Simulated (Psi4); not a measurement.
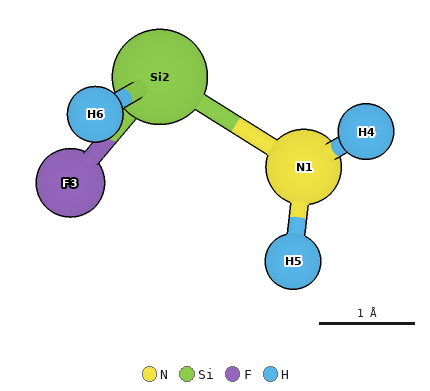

Figure 1. The structure (ball-and-stick view, seen at a tilt; atoms are numbered from 1 in the order of the input). Bond lengths as drawn: F–Si 1.72 Å, H–N 1.01 to 1.02 Å, H–Si 1.56 Å and N–Si 1.79 Å.

# Single-point calculation of SiNH₃F (charge −1)

SiNH₃F, charge −1, multiplicity 3, computed with PBE/aug-cc-pVDZ, UKS (Psi4 1.11).

The geometry is that of the parent species in another charge or spin state. The geometry comes from this level: GFN2-xTB.

Input (job.inp):
```
memory 1600 MB

molecule molecule1 {
  -1 3
  N
  Si 1 R2
  F 2 R3 1 A3
  H 1 R4 2 A4 3 D4
  H 1 R5 4 A5 2 D5
  H 2 R6 3 A6 1 D6

  R2 = 1.786114
  R3 = 1.718744
  A3 = 97.35671
  R4 = 1.014212
  A4 = 111.26174
  D4 = -166.81136
  R5 = 1.021486
  A5 = 107.09902
  D5 = -126.79726
  R6 = 1.559796
  A6 = 93.08138
  D6 = -103.38432
  symmetry c1
  no_reorient
  no_com
}

set {
  reference uks
  puream true
  e_convergence 1e-09
  d_convergence 1e-08
  scf_type pk
  dft_radial_points 99
  dft_spherical_points 590
  maxiter 200
}

energy_value, wavefunction = energy('pbe/aug-cc-pVDZ', return_wfn=True)
oeprop(wavefunction, 'MAYER_INDICES', 'LOWDIN_CHARGES', 'QUADRUPOLE', title='PBE')
```

Machine: 1 thread of AMD EPYC (Zen 3), 24 GiB of memory available, shared host.

Run as:
```bash
psi4 -n 1 job.inp job.out
```

The program's output:
```
Psi4 1.11 release

   => Loading Basis Set <=

    Name: AUG-CC-PVDZ
    Role: ORBITAL
    Keyword: BASIS

         ---------------------------------------------------------
                                   SCF
                              UKS Reference
                        1 Threads,   1525 MiB Core
         ---------------------------------------------------------

  ==> Geometry <==

    Molecular point group: c1
    Full point group: C1

    Geometry (in Angstrom), charge = -1, multiplicity = 3:

       Center              X                  Y                   Z               Mass
    ------------   -----------------  -----------------  -----------------  -----------------
         N           -0.037474702342     0.499818501231    -1.397207701657    14.003074004430
         SI          -0.037474702342     0.499818501231     0.388906298343    27.976926534650
         F           -0.037474702342    -1.204777126827     0.608985107729    18.998403162730
         H            0.178175115050     1.420066856059    -1.764990385642     1.007825032230
         H            0.611467719231    -0.157548657676    -1.833299205896     1.007825032230
         H            1.477762176432     0.629140139723     0.735744411353     1.007825032230

  Running in c1 symmetry.

  Rotational constants: A =      0.65943  B =      0.25543  C =      0.19547 [cm^-1]
  Rotational constants: A =  19769.29455  B =   7657.71617  C =   5859.96534 [MHz]
  Nuclear repulsion =  105.937441911409834

  Charge       = -1
  Multiplicity = 3
  Electrons    = 34
  Nalpha       = 18
  Nbeta        = 16

  ==> Algorithm <==

  SCF Algorithm Type is PK.
  DIIS enabled.
  MOM disabled.
  Fractional occupation disabled.
  Guess Type is SAD.
  Energy threshold   = 1.00e-09
  Density threshold  = 1.00e-08
  Integral threshold = 1.00e-12

  ==> Primary Basis <==

  Basis Set: AUG-CC-PVDZ
    Blend: AUG-CC-PVDZ
    Number of shells: 44
    Number of basis functions: 100
    Number of Cartesian functions: 106
    Spherical Harmonics?: true
    Max angular momentum: 2

  ==> DFT Potential <==

   => LibXC <=

    Version 7.1.2

   => Composite Functional: PBE <=

    PBE GGA Exchange-Correlation Functional

    Deriv               =              1
    GGA                 =           TRUE
    Meta                =          FALSE

    Exchange Hybrid     =          FALSE
    MP2 Hybrid          =          FALSE

   => Exchange Functionals <=

    1.0000     XC_GGA_X_PBE

   => Correlation Functionals <=

    1.0000     XC_GGA_C_PBE

   => LibXC Density Thresholds  <==

    XC_GGA_C_PBE:  1.00E-12
    XC_GGA_X_PBE:  1.00E-15

   => Molecular Quadrature <=

    Radial Scheme          =       TREUTLER
    Pruning Scheme         =           NONE
    Nuclear Scheme         =       TREUTLER

    Blocking Scheme        =         OCTREE
    BS radius alpha        =              1
    Pruning alpha          =              1
    Radial Points          =             99
    Spherical Points       =            590
    Total Points           =         339065
    Total Blocks           =           2516
    Max Points             =            256
    Max Functions          =            100
    Weights Tolerance      =       1.00E-15

  ==> Integral Setup <==

  Using in-core PK algorithm.
   Calculation information:
      Number of atoms:                   6
      Number of AO shells:              44
      Number of primitives:            124
      Number of atomic orbitals:       106
      Number of basis functions:       100

      Integral cutoff                 1.00e-12
      Number of threads:                 1

  Performing in-core PK
  Using 25507550 doubles for integral storage.
  We computed 489858 shell quartets total.
  Whereas there are 490545 unique shell quartets.

  ==> DiskJK: Disk-Based J/K Matrices <==

    J tasked:                  Yes
    K tasked:                   No
    wK tasked:                  No
    Memory [MiB]:              762
    Schwarz Cutoff:          1E-12

  Cached 33.3% of DFT collocation blocks in 0.298 [GiB].

  Minimum eigenvalue in the overlap matrix is 6.9532846176E-04.
  Reciprocal condition number of the overlap matrix is 8.1554106804E-05.
    Using symmetric orthogonalization.

  ==> Pre-Iterations <==

  SCF Guess: Superposition of Atomic Densities via on-the-fly atomic UHF (no occupation information).

   -------------------------
    Irrep   Nso     Nmo
   -------------------------
     A        100     100
   -------------------------
    Total     100     100
   -------------------------

  ==> Iterations <==

                        Total Energy        Delta E     RMS |[F,P]|

   @UKS iter SAD:  -445.05844695716598   -4.45058e+02   0.00000e+00
   @UKS iter   1:  -445.00772184450875    5.07251e-02   1.08150e-02 ADIIS/DIIS
   @UKS iter   2:  -440.25134867233032    4.75637e+00   2.46882e-02 ADIIS/DIIS
   @UKS iter   3:  -445.55283224641050   -5.30148e+00   2.20009e-03 ADIIS/DIIS
   @UKS iter   4:  -445.50102586404790    5.18064e-02   3.16624e-03 ADIIS/DIIS
   @UKS iter   5:  -445.59000561481423   -8.89798e-02   1.19192e-03 ADIIS/DIIS
   @UKS iter   6:  -445.59890922595463   -8.90361e-03   5.58970e-04 ADIIS/DIIS
   @UKS iter   7:  -445.60035119132402   -1.44197e-03   1.96555e-04 ADIIS/DIIS
   @UKS iter   8:  -445.60056442085005   -2.13230e-04   4.34093e-05 DIIS
   @UKS iter   9:  -445.60058141862152   -1.69978e-05   1.73078e-05 DIIS
   @UKS iter  10:  -445.60058390537523   -2.48675e-06   5.75794e-06 DIIS
   @UKS iter  11:  -445.60058427098517   -3.65610e-07   1.94785e-06 DIIS
   @UKS iter  12:  -445.60058431193409   -4.09489e-08   5.38313e-07 DIIS
   @UKS iter  13:  -445.60058431554467   -3.61058e-09   2.82278e-07 DIIS
   @UKS iter  14:  -445.60058431654772   -1.00306e-09   6.88507e-08 DIIS
   @UKS iter  15:  -445.60058431664413   -9.64064e-11   3.49465e-08 DIIS
   @UKS iter  16:  -445.60058431666198   -1.78488e-11   1.32550e-08 DIIS
   @UKS iter  17:  -445.60058431666420   -2.21689e-12   4.33759e-09 DIIS
  Energy and wave function converged.

  ==> Post-Iterations <==

   Electrons on quadrature grid:
      Nalpha   =   18.0000732129 ; deviation = 7.321e-05
      Nbeta    =   15.9999993797 ; deviation = -6.203e-07
      Ntotal   =   34.0000725926 ; deviation = 7.259e-05

   @Spin Contamination Metric:   2.911637180E-03
   @S^2 Expected:                2.000000000E+00
   @S^2 Observed:                2.002911637E+00
   @S   Expected:                1.000000000E+00
   @S   Observed:                1.000000000E+00

    Orbital Energies [Eh]
    ---------------------

    Alpha Occupied:

       1A    -65.348742     2A    -24.114613     3A    -13.842539
       4A     -4.967789     5A     -3.382149     6A     -3.380054
       7A     -3.377771     8A     -0.912582     9A     -0.627706
      10A     -0.341587    11A     -0.289834    12A     -0.240512
      13A     -0.233214    14A     -0.205381    15A     -0.172474
      16A     -0.098110    17A     -0.069873    18A      0.068822

    Alpha Virtual:

      19A      0.079260    20A      0.092159    21A      0.105283
      22A      0.112325    23A      0.118861    24A      0.144224
      25A      0.161773    26A      0.171506    27A      0.209853
      28A      0.218240    29A      0.226594    30A      0.241555
      31A      0.242774    32A      0.267767    33A      0.271209
      34A      0.300470    35A      0.319676    36A      0.327451
      37A      0.333923    38A      0.350017    39A      0.368893
      40A      0.384019    41A      0.390813    42A      0.412590
      43A      0.457945    44A      0.472676    45A      0.480630
      46A      0.501556    47A      0.513021    48A      0.532651
      49A      0.548303    50A      0.586979    51A      0.603391
      52A      0.610493    53A      0.618425    54A      0.636740
      55A      0.646001    56A      0.681270    57A      0.730070
      58A      0.757131    59A      0.770445    60A      0.854006
      61A      0.864053    62A      0.881942    63A      0.946031
      64A      0.980983    65A      1.005307    66A      1.103048
      67A      1.110610    68A      1.147683    69A      1.237681
      70A      1.334131    71A      1.338109    72A      1.412270
      73A      1.438054    74A      1.484417    75A      1.540297
      76A      1.565837    77A      1.703396    78A      1.758291
      79A      1.795940    80A      1.804683    81A      1.933518
      82A      1.967866    83A      1.986976    84A      2.031205
      85A      2.057602    86A      2.140425    87A      2.156983
      88A      2.199259    89A      2.258681    90A      2.471665
      91A      2.520905    92A      2.625542    93A      2.667713
      94A      2.982444    95A      3.229414    96A      4.488369
      97A      4.518177    98A      4.591069    99A      4.632844
     100A      4.693504

    Beta Occupied:

       1A    -65.346338     2A    -24.112511     3A    -13.839914
       4A     -4.964518     5A     -3.378901     6A     -3.375594
       7A     -3.374103     8A     -0.908492     9A     -0.622395
      10A     -0.329215    11A     -0.284059    12A     -0.234387
      13A     -0.223394    14A     -0.197238    15A     -0.162618
      16A     -0.082722

    Beta Virtual:

      17A     -0.015011    18A      0.096585    19A      0.100138
      20A      0.112785    21A      0.128102    22A      0.143171
      23A      0.146680    24A      0.171816    25A      0.186666
      26A      0.191206    27A      0.220935    28A      0.238065
      29A      0.243129    30A      0.254447    31A      0.261315
      32A      0.278836    33A      0.285882    34A      0.315590
      35A      0.331527    36A      0.337840    37A      0.347574
      38A      0.363893    39A      0.379911    40A      0.402389
      41A      0.409361    42A      0.429428    43A      0.471398
      44A      0.485328    45A      0.494338    46A      0.515036
      47A      0.526939    48A      0.547655    49A      0.562163
      50A      0.602739    51A      0.624071    52A      0.629204
      53A      0.631523    54A      0.646914    55A      0.658777
      56A      0.712081    57A      0.744106    58A      0.767272
      59A      0.783439    60A      0.872176    61A      0.882726
      62A      0.905345    63A      0.960339    64A      0.993271
      65A      1.014587    66A      1.111872    67A      1.118090
      68A      1.162582    69A      1.248733    70A      1.339078
      71A      1.344234    72A      1.419359    73A      1.441234
      74A      1.491431    75A      1.547861    76A      1.571702
      77A      1.712476    78A      1.768781    79A      1.819731
      80A      1.828457    81A      1.942727    82A      1.976763
      83A      1.997361    84A      2.036420    85A      2.077832
      86A      2.148867    87A      2.165408    88A      2.206083
      89A      2.265457    90A      2.477643    91A      2.530073
      92A      2.633103    93A      2.674550    94A      2.989605
      95A      3.237065    96A      4.493220    97A      4.523674
      98A      4.596332    99A      4.634776   100A      4.697356

    Final Occupation by Irrep:
              A
    DOCC [    16 ]
    SOCC [     2 ]
    NA   [    18 ]
    NB   [    16 ]

  @UKS Final Energy:  -445.60058431666420

   => Energetics <=

    Nuclear Repulsion Energy =            105.9374419114098345
    One-Electron Energy =                -832.2703912816075444
    Two-Electron Energy =                 319.8802420708391878
    DFT Exchange-Correlation Energy =     -39.1478770173056461
    Empirical Dispersion Energy =           0.0000000000000000
    VV10 Nonlocal Energy =                  0.0000000000000000
    Total Energy =                       -445.6005843166641966

  UHF NO Occupations:
  HONO-2 :   16  A 1.9989758
  HONO-1 :   17  A 1.0000000
  HONO-0 :   18  A 1.0000000
  LUNO+0 :   19  A 0.0010242
  LUNO+1 :   20  A 0.0002303
  LUNO+2 :   21  A 0.0001286
  LUNO+3 :   22  A 0.0000332

Computation Completed

Properties will be evaluated at   0.000000,   0.000000,   0.000000 [a0]

Properties computed using the SCF density matrix

 Multipole Moments:

 ------------------------------------------------------------------------------------
     Multipole            Electronic (a.u.)      Nuclear  (a.u.)        Total (a.u.)
 ------------------------------------------------------------------------------------

 L = 1.  Multiply by 2.5417464519 to convert [e a0] to [Debye]
 Dipole X            :         -2.7142280            2.1602668           -0.5539613
 Dipole Y            :         -4.9885917            2.9193485           -2.0692432
 Dipole Z            :          5.8046665           -3.2455006            2.5591659
 Magnitude           :                                                    3.3373598

 ------------------------------------------------------------------------------------

	total time  =         38 seconds =       0.63 minutes

Properties will be evaluated at   0.000000,   0.000000,   0.000000 [a0]

Properties computed using the PBE density matrix

 Multipole Moments:

 ------------------------------------------------------------------------------------
     Multipole            Electronic (a.u.)      Nuclear  (a.u.)        Total (a.u.)
 ------------------------------------------------------------------------------------

 L = 1.  Multiply by 2.5417464519 to convert [e a0] to [Debye]
 Dipole X            :         -2.7142280            2.1602668           -0.5539613
 Dipole Y            :         -4.9885917            2.9193485           -2.0692432
 Dipole Z            :          5.8046665           -3.2455006            2.5591659
 Magnitude           :                                                    3.3373598

 L = 2.  Multiply by 1.3450342976 to convert [e a0^2] to [Debye ang]
 Quadrupole XX       :        -42.4753800            9.3974385          -33.0779415
 Quadrupole XY       :         -6.0124524            3.9260308           -2.0864216
 Quadrupole XZ       :          2.8298277           -1.3967780            1.4330497
 Quadrupole YY       :       -116.9165807           74.0882011          -42.8283796
 Quadrupole YZ       :         46.7913652          -37.5854647            9.2059005
 Quadrupole ZZ       :       -136.9546649           93.3407128          -43.6139521
 Traceless XX        :         56.3068286          -49.5446790            6.7621496
 Traceless YY        :        -18.1343722           15.1460836           -2.9882886
 Traceless ZZ        :        -38.1724564           34.3985953           -3.7738610

 ------------------------------------------------------------------------------------
  Lowdin Charges: (a.u.)
   Center  Symbol    Alpha    Beta     Spin     Total
       1     N     3.63708  3.46257  0.17452 -0.09965
       2    SI     7.25932  6.29390  0.96542  0.44679
       3     F     4.73590  4.64534  0.09056 -0.38123
       4     H     0.91813  0.56109  0.35704 -0.47922
       5     H     0.74694  0.54735  0.19959 -0.29429
       6     H     0.70264  0.48976  0.21288 -0.19239

  Total alpha = 18.00000, Total beta = 16.00000, Total charge = -1.00000

  Mayer Bond Indices:

  Total Bond Index:
  Irrep: 1 Size: 6 x 6

                 1                   2                   3                   4                   5

    1     0.00000000000000     1.23751488062471    -0.00059818986160    -0.63043846525240     0.31470058755578
    2     1.23751488062471     0.00000000000000     0.52833339255710    -0.35672268414415    -0.22385048478169
    3    -0.00059818986160     0.52833339255710     0.00000000000000    -0.02950824560631    -0.00625883844342
    4    -0.63043846525240    -0.35672268414415    -0.02950824560631     0.00000000000000     1.15914104683393
    5     0.31470058755578    -0.22385048478169    -0.00625883844342     1.15914104683393     0.00000000000000
    6    -0.16857335014246     0.72941818038622     0.00369997726270     0.36960949910537     0.17258198643311

                 6

    1    -0.16857335014246
    2     0.72941818038622
    3     0.00369997726270
    4     0.36960949910537
    5     0.17258198643311
    6     0.00000000000000

  Alpha Contribution:
  Irrep: 1 Size: 6 x 6

                 1                   2                   3                   4                   5

    1     0.00000000000000     0.67227615309543     0.01017927249442    -1.14934790574146    -0.21994844531006
    2     0.67227615309543     0.00000000000000     0.18720929966297    -0.34708755619898    -0.22461702616195
    3     0.01017927249442     0.18720929966297     0.00000000000000    -0.02759888948515    -0.01044969357412
    4    -1.14934790574146    -0.34708755619898    -0.02759888948515     0.00000000000000     1.17780488995642
    5    -0.21994844531006    -0.22461702616195    -0.01044969357412     1.17780488995642     0.00000000000000
    6    -0.19839205939046     0.37388038497069     0.00003757998474     0.36805077638017     0.16719862134081

                 6

    1    -0.19839205939046
    2     0.37388038497069
    3     0.00003757998474
    4     0.36805077638017
    5     0.16719862134081
    6     0.00000000000000

  Beta Contribution:
  Irrep: 1 Size: 6 x 6

                 1                   2                   3                   4                   5

    1     0.00000000000000     0.56523872752928    -0.01077746235602     0.51890944048906     0.53464903286584
    2     0.56523872752928     0.00000000000000     0.34112409289413    -0.00963512794517     0.00076654138026
    3    -0.01077746235602     0.34112409289413     0.00000000000000    -0.00190935612115     0.00419085513070
    4     0.51890944048906    -0.00963512794517    -0.00190935612115     0.00000000000000    -0.01866384312249
    5     0.53464903286584     0.00076654138026     0.00419085513070    -0.01866384312249     0.00000000000000
    6     0.02981870924800     0.35553779541553     0.00366239727796     0.00155872272520     0.00538336509231

                 6

    1     0.02981870924800
    2     0.35553779541553
    3     0.00366239727796
    4     0.00155872272520
    5     0.00538336509231
    6     0.00000000000000

  Atomic Valences:

 #  #
 Irrep: 1
      1:    0.752605462924043
      2:    1.914693284642199
      3:    0.495668095908479
      4:    0.512081150936447
      5:    1.416314297597719
      6:    1.106736293044949

    Psi4 run time: 0:00:38.45
```

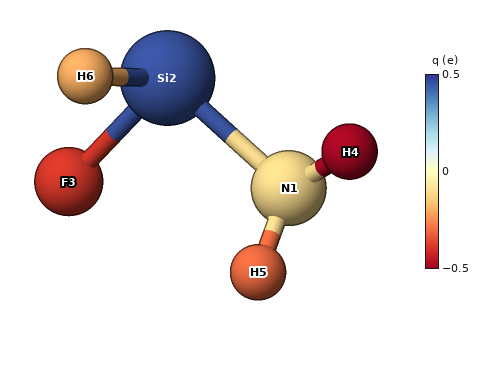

Figure 2. Löwdin charges, as the colour of each atom (ball-and-stick view, seen at a tilt; atoms are numbered from 1 in the order of the input). By element: N −0.10, Si +0.45, F −0.38 and H −0.48 to −0.19 e.

Key numbers:

```csv
quantity,value
outcome,converged
total energy,−445.600584 hartree
basis functions,100
⟨S²⟩,2.003
wall time,40 s
peak memory,0.81 GiB
```

Notes:

The record of the run, not the program, notes: unbound anion.
